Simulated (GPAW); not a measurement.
# Quasiparticle gap of ZrSe2 (2H monolayer) in GPAW, part 2 of 2

Aim: the G0W0 gap of ZrSe2 (2H monolayer) on LDA, step by step.

GPAW 26.7.0; LDA and many-body steps on it, plane waves. Known limits of the many-body steps: not at the basis limit; no spin-orbit coupling.

So far. Step 4 (Bands along the symmetry lines): The gap is 0.655 eV, −0.028 eV from the run before at this level. Step 5 (Empty states on the mesh, 9×9×1 mesh, 280 bands): On this mesh the gap is 0.689 eV.

### Step 6. Screening and self-energy, 9×9×1 mesh, 125 bands, screening to 48 eV

G0W0 replaces the xc potential by the self-energy, built once from these orbitals. Only a window of levels is corrected, while the sums run over the empty bands that the input names.

This step: G0W0 on LDA, plane waves, PAW.

File run.py:

```python
import json
import numpy as np
from gpaw.mpi import world
from gpaw.response.g0w0 import G0W0

gw = G0W0('full.gpw',
    filename='gw',
    kpts=[0, 2, 4, 5],
    bands=(10, 14),
    ecut=48,
    nbands=125,
    truncation='2D',
    integrate_gamma='sphere',
    q0_correction=True,
    frequencies={'type': 'nonlinear', 'domega0': 0.15, 'omega2': 15.0},
    eta=0.1,
    nblocksmax=True)
gw.calculate()
res = {mode: {k: v for k, v in r.items() if k != 'sigma_eskwn'}
       for mode, r in gw.all_results.items()}

if world.rank == 0:
    with open('result.json', 'w') as f:
        json.dump(res, f, default=lambda x: x.tolist())
```

Launch:

```console
mpirun -n 8 gpaw python run.py
```

Numbers of over 12 decimals in the logs are rounded to 6 here.

Output:

```text
Using integrator: PointIntegrator
NonLinearFrequencyDescriptor(from 0.000 to 95.411 eV, 176 points)
Nonperiodic BCs:  [False False  True]
Using integrator: PointIntegrator
NonLinearFrequencyDescriptor(from 0.000 to 95.411 eV, 176 points)
Nonperiodic BCs:  [False False  True]
Applying analytical 2D correction to W:
    Evaluating Gamma point contribution to W on a 17x17x1 grid
  ___  _ _ _
 |   || | | |
 | | || | | |
 |__ ||_____|
 |___|

BZ k-points: Symmetries present (total): 12

  [... matrices ...]
81 k-points: 9 x 9 x 1 Monkhorst-Pack grid
12 k-points in the irreducible part of the Brillouin zone
       k-points in crystal coordinates                weights
   0:     0.00000000    0.00000000    0.00000000          1/81
   1:     0.11111111    0.00000000    0.00000000          6/81
   2:     0.22222222   -0.11111111    0.00000000          6/81
   3:     0.22222222    0.00000000    0.00000000          6/81
   4:     0.33333333   -0.11111111    0.00000000         12/81
   5:     0.33333333    0.00000000    0.00000000          6/81
   6:     0.33333333    0.33333333    0.00000000          2/81
   7:     0.44444444   -0.22222222    0.00000000          6/81
   8:     0.44444444   -0.11111111    0.00000000         12/81
   9:     0.44444444    0.00000000    0.00000000          6/81
          ...
  11:     0.44444444    0.44444444    0.00000000          6/81

Distributing spins, k-points and bands (1 x 4 x 4) over 1 process
Number of blocks: 8

Quasi particle states:
k-points (IBZ indices): [0, 2, 4, 5]
Band range: (10, 14)
  [... matrices ...]
Computational parameters:
Plane wave cut-off: 48 eV
Number of bands: 125
Coulomb cutoff: 2D
Broadening: 0.1 eV

fxc modes: GW
Kernel: RPA
Using full-frequency real axis integration
Summing all q:

Calculating screened Coulomb potential
2D Coulomb truncation
NonLinearFrequencyDescriptor(from 0.000 to 95.411 eV, 176 points)
Removing empty qpoint cache files...

Calculating chi0 body with:
    Ground state adapter containing:
    Number of spins: 1
    Number of kpoints: 81
    Number of irreducible kpoints: 12
    Number of completely occupied states: 12
    Number of partially occupied states: 12
    Occupied states memory: 4.449462890625 M / cpu

    Linear response parametrization:
    q_c: [0.0, 0.0, 0.0]
    Number of frequency points: 176
    Planewave cutoff: 48.0
    Number of bands: 125
    Number of planewaves: 113
    Broadening (eta): 0.1
    comm.size: 8
    kncomm.size: 1
    blockcomm.size: 8

    Memory estimate of potentially large arrays:
        chi0_wGG: 4.286469 M / cpu
Integrating chi0 body.

Symmetries of q_c:
    Direct symmetries (Uq -> q): 12
    Indirect symmetries (TUq -> q): 12
In total 24 allowed symmetries.

  [... matrices ...]
12 groups of equivalent kpoints. 85.185185% reduction.

Integral kind: spectral function
Integrating chi0 head and wings.

Symmetries of q_c:
    Direct symmetries (Uq -> q): 12
    Indirect symmetries (TUq -> q): 12
In total 24 allowed symmetries.

  [... matrices ...]
12 groups of equivalent kpoints. 85.185185% reduction.

Integral kind: spectral function wings

Calculating chi0 body with:
    Ground state adapter containing:
    Number of spins: 1
    Number of kpoints: 81
    Number of irreducible kpoints: 12
    Number of completely occupied states: 12
    Number of partially occupied states: 12
[... the further q-points ...]

Results:
f:      Occupation numbers
eps:     KS-eigenvalues [eV]
vxc:     KS vxc [eV]
exx:     Exact exchange [eV]
sigma:   Self-energies [eV]
dsigma:  Self-energy derivatives
Z:       Renormalization factors
qp:      QP-energies [eV]

k-point 0 (0): (0.000, 0.000, 0.000)                GW
band       f     eps     vxc     exx   sigma  dsigma       Z      qp
                                                                   GW
  10   1.000  -1.517 -16.421 -17.818   1.597  -0.415   0.707  -1.375
  11   1.000  -1.517 -16.421 -17.818   1.597  -0.415   0.707  -1.375
  12   0.000   0.631 -15.141  -9.517  -3.918  -0.486   0.673   1.779
  13   0.000   2.481 -16.905 -11.864  -3.159  -0.424   0.702   3.803

k-point 1 (2): (0.222, -0.111, 0.000)                GW
band       f     eps     vxc     exx   sigma  dsigma       Z      qp
                                                                   GW
  10   1.000  -2.230 -15.612 -17.218   1.668  -0.447   0.691  -2.188
  11   1.000  -1.286 -15.160 -17.217   1.864  -0.410   0.709  -1.422
  12   0.000   0.061 -15.420 -10.041  -3.657  -0.482   0.675   1.223
  13   0.000   2.142 -15.525 -10.044  -3.706  -0.402   0.713   3.408

k-point 2 (4): (0.333, -0.111, 0.000)                GW
band       f     eps     vxc     exx   sigma  dsigma       Z      qp
                                                                   GW
  10   1.000  -2.126 -15.332 -17.126   1.747  -0.443   0.693  -2.159
  11   1.000  -1.439 -15.214 -17.359   1.959  -0.426   0.701  -1.569
  12   0.000  -0.409 -15.054  -9.954  -3.432  -0.426   0.701   0.760
  13   0.000   2.096 -15.846 -10.068  -3.923  -0.396   0.716   3.425

k-point 3 (5): (0.333, 0.000, 0.000)                GW
band       f     eps     vxc     exx   sigma  dsigma       Z      qp
                                                                   GW
  10   1.000  -1.794 -15.748 -17.436   1.684  -0.423   0.703  -1.797
  11   1.000  -1.697 -14.956 -17.199   2.043  -0.450   0.690  -1.835
  12   0.000  -0.597 -14.354  -9.516  -3.307  -0.402   0.713   0.495
  13   0.000   2.310 -17.494 -11.168  -4.221  -0.450   0.690   3.762
```

Run time: 2.6 min. Hardware: 8 MPI ranks of Intel Xeon 6975P-C (Granite Rapids), shared host; peak memory 3.2 GiB; 20 min of CPU time.

This step gave:

```
G0W0 gap on the mesh                         : 1.871 eV
least direct G0W0 gap on the computed points : 2.293 eV
Z at the valence top                         : 0.7067
Z at the conduction bottom                   : 0.7132
starting gap on the mesh                     : 0.6892 eV
k of the valence top                         : 0, 0, 0
k of the conduction bottom                   : 0.3333, 0, 0
```

The gap on the mesh goes from 0.69 eV to 1.87 eV, a correction of +1.18 eV.

Limits: finite bands, cutoff and mesh; no spin-orbit coupling. v1 is the top filled band, c1 the lowest empty one. The levels before and after the correction (eV, zero at the valence-band top of each column):

```csv
,conduction bottom,valence top
Kohn-Sham,0.69,0.00
G0W0,1.87,0.00
```

```csv
,level,energy (eV)
Kohn-Sham,Γ v2-v1,-0.231
Kohn-Sham,Γ c1,1.917
Kohn-Sham,Γ c2,3.767
Kohn-Sham,(0.333 0 0) v2,-0.508
Kohn-Sham,(0.333 0 0) v1,-0.411
Kohn-Sham,(0.333 0 0) c1,0.689
Kohn-Sham,(0.333 0 0) c2,3.596
G0W0,Γ v2-v1,0.000
G0W0,Γ c1,3.155
G0W0,Γ c2,5.178
G0W0,(0.333 0 0) v2,-0.422
G0W0,(0.333 0 0) v1,-0.459
G0W0,(0.333 0 0) c1,1.871
G0W0,(0.333 0 0) c2,5.137
```

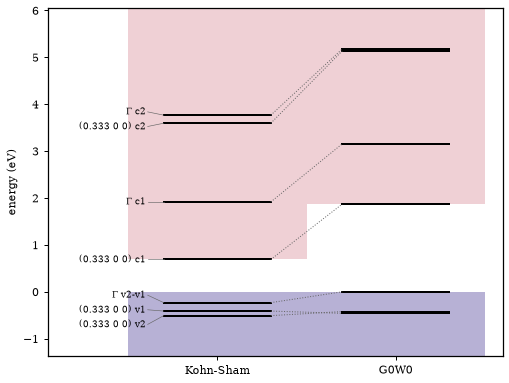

Levels before and after the correction. Shaded: valence and conduction bands.

### Step 7. Where the time went

Times are wall times on 8 MPI ranks of Intel Xeon 6975P-C (Granite Rapids), shared host, good to a factor of about two.

```csv
step,time,share,memory (GiB)
relaxation,57 s,18 %,1.7
ground state,14 s,4 %,1.3
bands along the symmetry lines,14 s,4 %,1.4
empty states on the mesh,86 s,27 %,7.9
screening and self-energy,2.6 min,47 %,3.2
```

### Step 8. What came out

```json
{"LDA gap": "0.66 eV, indirect", "G0W0 gap on the mesh": "1.87 eV", "G0W0 gap over the zone (rigid shift)": "1.84 eV", "GW settings": "9×9×1 mesh, 125 bands, screening to 48 eV, full frequency, Hilbert transform", "known limits": "not at the basis limit; no spin-orbit coupling"}
```

What this shows: G0W0 moves the gap on the mesh from 0.69 eV to 1.87 eV (+1.18 eV), with Z of 0.71 and 0.71 at the edges. The mesh misses the band edges by 0.03 eV in all; a rigid shift gives 1.84 eV for the zone. The dearest step here is «screening and self-energy». Bands and cutoff are finite, so the gap is not at the basis limit. The miss can reach some tenths of an eV and take either sign; the mesh is an error of its own. These stock PAW sets were not made for GW; the filled d or f shell of Se lies in the frozen core, which bears on start and correction. The many-body steps are scalar-relativistic: spin-orbit coupling is not in them.

[Paths, hosts, dates, memory and timing lines, banners, echoed tables and standing remarks are left out of the program output.]

[Logs are printed without paths, hosts, clocks, repeated set-up lines and the standing remarks that a program may print on its own settings, such as how far it seeks lower states.]

[Runs of the session that timed out or met a known fault of the program may be left out.]

[Hosts, paths, dates, database ids (printed as entryN), source tags and the programs' standing remarks are cut or masked in the printed files.]
